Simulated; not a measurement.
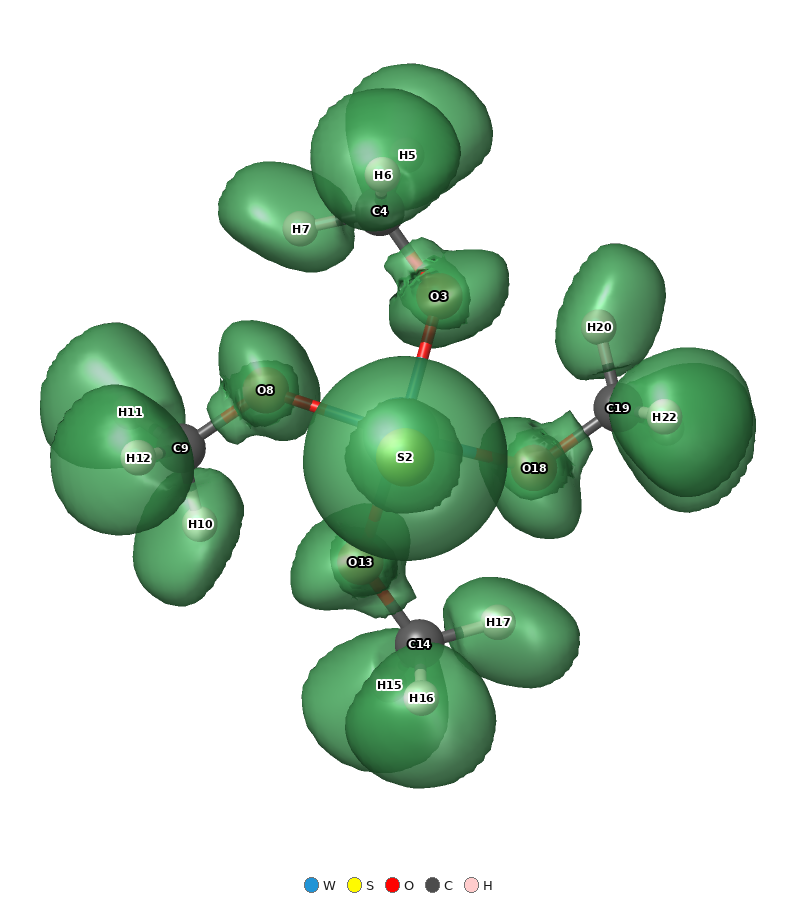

Figure. C4H12O4SW (charge −1, doublet). Isosurface of the electron localisation function at 0.75 (green), seen across its widest extent. Core shells and regions of very low density are left out.

Geometry: PBE-D4/def2-SVP; core potentials replace the inner electrons of W.

Level of theory: UKS PBE0-D4/def2-SVP.

```xyz
22

W     0.0106    0.0028    0.5880
S     0.0449    0.0070    2.7814
O     1.7293   -0.7279   -0.0796
C     2.9451   -0.0604   -0.2418
H     3.5310   -0.5130   -1.0815
H     3.5768   -0.1387    0.6800
H     2.7995    1.0244   -0.4554
O     0.7292    1.7348   -0.0607
C     0.0576    2.9544   -0.1693
H    -1.0286    2.8144   -0.3797
H     0.5019    3.5742   -0.9889
H     0.1411    3.5493    0.7762
O    -1.7305    0.7272   -0.0263
C    -2.9518    0.0575   -0.1326
H    -3.5798    0.5157   -0.9391
H    -3.5372    0.1266    0.8208
H    -2.8133   -1.0255   -0.3611
O    -0.7299   -1.7334   -0.0248
C    -0.0627   -2.9535   -0.1516
H     1.0154   -2.8147   -0.4013
H    -0.5361   -3.5771   -0.9517
H    -0.1121   -3.5441    0.7990
```

What do the ELF domains correspond to?

Answer. The ELF exceeds this value in twelve regions around hydrogen nuclei, four regions on O in which the atom's valence shell and bonds are merged and one region wrapped around S (its valence shell).

Values along some short contacts:
C–O (1.40 Å): the ELF peaks at about 0.90 between the atoms; a polar covalent bond. W–O (1.98 Å): the ELF peaks at about 0.85 in the valence shell of O, 0.6 Å from its nucleus, and drops to about 0.20 between the two atoms.

Time and hardware: the PBE0-D4/def2-SVP single point behind this (22 atoms in its input) needed 14 s (wall time) on 4 threads of Arm Neoverse V1. Launch command: `dft run in.yaml --threads 4 --pin off --events-out ev --progress --plain --max-ram 6963MiB`. The host was shared, and the program was a development build.
